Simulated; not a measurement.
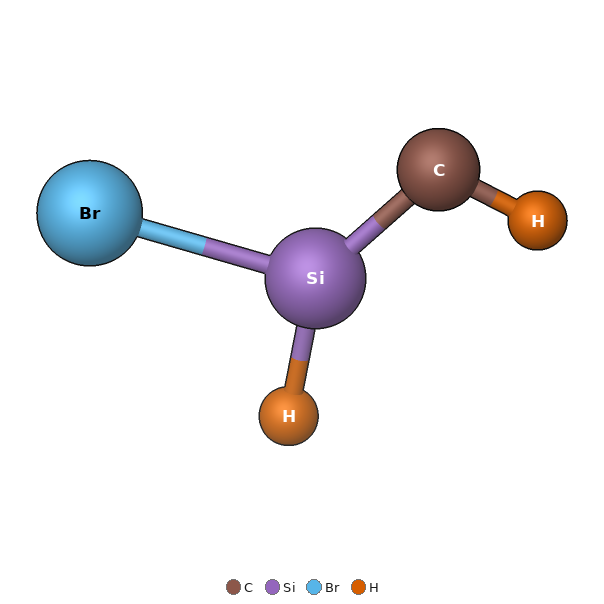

A ball-and-stick model of a molecule. Every bond is drawn as one stick, whatever its order.

The species has charge −1 and is a spin singlet. The computed structure is the end point of a PBE-D4/def2-SVPD optimisation. No frequency run is at hand to confirm it as a minimum.

Describe the molecule.

It has 5 atoms: 1 carbon, 2 hydrogen, 1 bromine and 1 silicon (CH2BrSi(-)). This geometry has Cs symmetry. All atoms lie on one plane. Coordination: 1 C bent; 1 Si trigonal planar.

Time and hardware: a run of the calculation behind this (5 atoms in its input) took 6 s on 2 threads of Intel Xeon 6975P-C. The host was shared, and the program was a development build.
